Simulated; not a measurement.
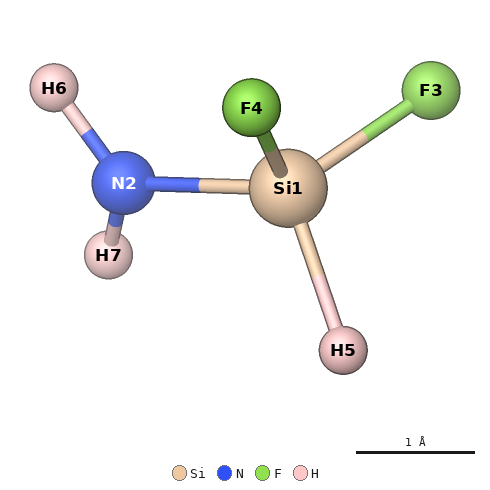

Orthographic view. Distant atoms are faded towards the background colour. The geometry was computed by an optimisation with PBE0-D4/def2-TZVP.

Write a Z-matrix (Å, degrees) in the order of the atom numbers, with these reference atoms: 2 to 1; 3 to 1, 2; 4 to 1, 3, 2; 5 to 1, 4, 3; 6 to 2, 1, 5; 7 to 2, 6, 1.

```
Si 
N    1   1.684
F    1   1.590   2   114.7
F    1   1.586   3   104.6   2  -118.2
H    1   1.470   4   111.4   3   115.3
H    2   1.007   1   122.6   5   164.8
H    2   1.006   6   112.3   1  -158.8
```

The PBE0-D4/def2-TZVP relaxation behind this (7 atoms in its input) needed 9.5 s of wall time on 4 threads (processor not recorded). The program was a development build.
